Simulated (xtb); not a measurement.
# VH4S4 (SMILES [SH][V]([SH])([SH])[SH]) at GFN0-xTB

Aim: the energy change on altering one bond length of VH4S4 at GFN0-xTB, from 2 runs. 

The calculation is run with xtb 6.7.1.

3 further runs of the same task are left out: 3 set aside as unsound or not needed.

## 1. The molecule

VH4S4 has 9 atoms, charge 0, and is taken as a doublet. As SMILES, `[SH][V]([SH])([SH])[SH]`. Geometry: a GFN2-xTB relaxation, a rough one for these elements and not checked as a minimum. This is one conformer, not always the lowest.

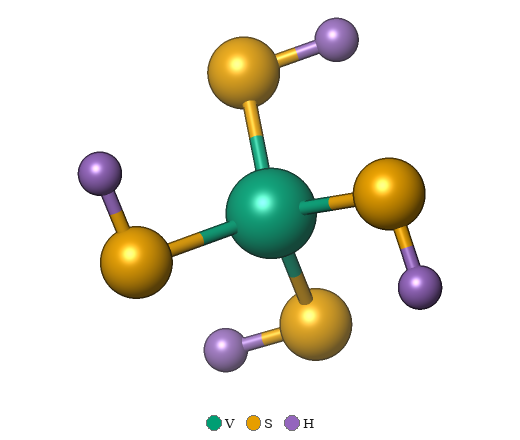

The structure, seen from a chosen angle (vanadium teal, sulfur amber, hydrogen purple).

## 2. Energy and forces at GFN0-xTB

Contents of .CHRG:

```
0
```

Contents of .UHF:

```
1
```

Contents of input.xyz:

```xyz
9
H4S4V
V      0.01201000    -0.00223000     0.00317000
S      0.06421000     0.01545000     2.18480000
H      0.13351000     1.33459000     2.36291000
S      2.04852000    -0.01184000    -0.78099000
H      2.26352000    -1.32518000    -0.71872000
S     -1.03153000     1.77310000    -0.71650000
H     -0.48383000     1.83767000    -1.92989000
S     -1.03615000    -1.79043000    -0.67745000
H     -1.97026000    -1.83113000     0.27266000
```

On the command line:

```
xtb input.xyz --gfn 0 --grad > input.out 2> xtb.err
```

The program printed:

```text
* xtb version 6.7.1
[...]
          :  # basis functions                  58          :
[...]
          :  # electrons                        33          :
[...]
 Zeroth order Hamiltonian       ...        0 min,  0.001 sec (  7.821%)
[...]
         ::                     SUMMARY                     ::
         :::::::::::::::::::::::::::::::::::::::::::::::::::::
         :: total energy             -17.225065101738 Eh    ::
         :: gradient norm              0.027516306399 Eh/a0 ::
         :: HOMO-LUMO gap              0.696857568620 eV    ::
         ::.................................................::
         :: H0 energy                -17.201346131197 Eh    ::
         :: repulsion energy           0.059888884864 Eh    ::
         :: electrostat energy        -0.080052984145 Eh    ::
         :: -> Gsolv                   0.000000000000 Eh    ::
         ::    -> Gsasa                0.000000000000 Eh    ::
         ::    -> Gshift               0.000000000000 Eh    ::
         :: dispersion energy         -0.003554871259 Eh    ::
         :: short-range corr.          0.000000000000 Eh    ::
         :: add. restraining           0.000000000000 Eh    ::
         :: total charge               0.000000000000 e     ::
         :::::::::::::::::::::::::::::::::::::::::::::::::::::
[...]
        17        1.0000           -0.3154856              -8.5848 (HOMO)
        18        0.0000           -0.2898765              -7.8879 (LUMO)
[...]
     #   Z          covCN         q      C6AA      α(0)
     1  23 V        3.383     0.670   115.114    19.389
     2  16 S        1.770    -0.245   148.859    20.572
     3   1 H        0.923     0.078     2.002     2.213
     4  16 S        1.770    -0.245   148.847    20.571
     5   1 H        0.923     0.078     2.004     2.214
     6  16 S        1.770    -0.246   148.892    20.574
     7   1 H        0.923     0.078     2.001     2.212
     8  16 S        1.770    -0.245   148.860    20.572
     9   1 H        0.923     0.078     2.005     2.215
[...]
     #   Z sym  total        # sym  WBO       # sym  WBO       # sym  WBO
 ---------------------------------------------------------------------------
     1  23 V    2.811 --     6 S    0.685     8 S    0.682     4 S    0.681
                             2 S    0.680
     2  16 S    1.684 --     3 H    0.951     1 V    0.680
     3   1 H    0.972 --     2 S    0.951
     4  16 S    1.685 --     5 H    0.951     1 V    0.681
     5   1 H    0.972 --     4 S    0.951
     6  16 S    1.688 --     7 H    0.951     1 V    0.685
     7   1 H    0.972 --     6 S    0.951
     8  16 S    1.686 --     9 H    0.951     1 V    0.682
     9   1 H    0.972 --     8 S    0.951
 ---------------------------------------------------------------------------
[...]
          | TOTAL ENERGY              -17.225065101738 Eh   |
          | GRADIENT NORM               0.027516306399 Eh/α |
          | HOMO-LUMO GAP               0.696857568620 eV   |
           -------------------------------------------------
[...]
```

Standard error:

```text
normal termination of xtb
```

It took 0.042 s on 1 thread of Intel Xeon Platinum 8488C (Sapphire Rapids), shared host.

## 3. The distorted shape

.CHRG is that of step 2.

.UHF is that of step 2.

Contents of geom.xyz:

```xyz
9

V      0.00417900    -0.00488200    -0.32410000
S      0.06421000     0.01545000     2.18480000
H      0.13351000     1.33459000     2.36291000
S      2.04068900    -0.01449200    -1.10826000
H      2.25568900    -1.32783200    -1.04599000
S     -1.03936100     1.77044800    -1.04377000
H     -0.49166100     1.83501800    -2.25716000
S     -1.04398100    -1.79308200    -1.00472000
H     -1.97809100    -1.83378200    -0.05461000
```

On the command line:

```
xtb geom.xyz --gfn 0 --grad | tee geom.out
```

The program printed:

```text
* xtb version 6.7.1
[...]
          :  # basis functions                  58          :
[...]
          :  # electrons                        33          :
[...]
 Zeroth order Hamiltonian       ...        0 min,  0.001 sec (  8.135%)
[...]
         ::                     SUMMARY                     ::
         :::::::::::::::::::::::::::::::::::::::::::::::::::::
         :: total energy             -17.214860505560 Eh    ::
         :: gradient norm              0.029332927328 Eh/a0 ::
         :: HOMO-LUMO gap              0.556173429582 eV    ::
         ::.................................................::
         :: H0 energy                -17.189009853692 Eh    ::
         :: repulsion energy           0.055903581998 Eh    ::
         :: electrostat energy        -0.078269422274 Eh    ::
         :: -> Gsolv                   0.000000000000 Eh    ::
         ::    -> Gsasa                0.000000000000 Eh    ::
         ::    -> Gshift               0.000000000000 Eh    ::
         :: dispersion energy         -0.003484811591 Eh    ::
         :: short-range corr.          0.000000000000 Eh    ::
         :: add. restraining           0.000000000000 Eh    ::
         :: total charge               0.000000000000 e     ::
         :::::::::::::::::::::::::::::::::::::::::::::::::::::
[...]
        17        1.0000           -0.3165063              -8.6126 (HOMO)
        18        0.0000           -0.2960673              -8.0564 (LUMO)
[...]
     #   Z          covCN         q      C6AA      α(0)
     1  23 V        3.343     0.652   116.128    19.561
     2  16 S        1.729    -0.212   147.401    20.471
     3   1 H        0.923     0.076     2.025     2.226
     4  16 S        1.769    -0.248   148.989    20.581
     5   1 H        0.923     0.076     2.020     2.223
     6  16 S        1.769    -0.249   149.026    20.583
     7   1 H        0.923     0.078     1.999     2.211
     8  16 S        1.769    -0.248   148.970    20.580
     9   1 H        0.923     0.074     2.041     2.234
[...]
     #   Z sym  total        # sym  WBO       # sym  WBO       # sym  WBO
 ---------------------------------------------------------------------------
     1  23 V    2.612 --     4 S    0.721     6 S    0.698     8 S    0.694
                             2 S    0.426
     2  16 S    1.418 --     3 H    0.965     1 V    0.426
     3   1 H    0.974 --     2 S    0.965
     4  16 S    1.711 --     5 H    0.950     1 V    0.721
     5   1 H    0.972 --     4 S    0.950
     6  16 S    1.697 --     7 H    0.950     1 V    0.698
     7   1 H    0.972 --     6 S    0.950
     8  16 S    1.691 --     9 H    0.950     1 V    0.694
     9   1 H    0.972 --     8 S    0.950
 ---------------------------------------------------------------------------
[...]
          | TOTAL ENERGY              -17.214860505560 Eh   |
          | GRADIENT NORM               0.029332927328 Eh/α |
          | HOMO-LUMO GAP               0.556173429582 eV   |
           -------------------------------------------------
[...]
```

Standard error:

```text
normal termination of xtb
```

It took 0.043 s on 1 thread of Intel Xeon Platinum 8488C (Sapphire Rapids), shared host.

## 4. Results

Level: GFN0-xTB.

```
                                                         quantity         value
                                        first shape: total energy  -17.22507 Eh
                                       first shape: dipole moment        0.10 D
                         first shape: HOMO energy (partly filled)      -8.58 eV
                                         first shape: LUMO energy      -7.89 eV
                                   first shape: dispersion energy  -9.33 kJ/mol
                            first shape: largest force on an atom    0.706 eV/Å
                      first shape: mean polarisability (D4 model)   110.5 bohr³
                                    distorted shape: total energy  -17.21486 Eh
                                   distorted shape: dipole moment        2.44 D
                     distorted shape: HOMO energy (partly filled)      -8.61 eV
                                     distorted shape: LUMO energy      -8.06 eV
                               distorted shape: dispersion energy  -9.15 kJ/mol
                        distorted shape: largest force on an atom    0.812 eV/Å
                  distorted shape: mean polarisability (D4 model)   110.7 bohr³
energy change with the V1–S2 bond stretched from 2.182 to 2.510 Å      0.278 eV
```

In words: With the V1–S2 bond stretched from 2.182 to 2.510 Å the energy rises by 0.28 eV (6.4 kcal/mol). The first shape isn't relaxed at this level, so the change isn't measured from a minimum. The largest force (first shape) is 0.71 eV/Å: the shape isn't a stationary point for this species at this level.
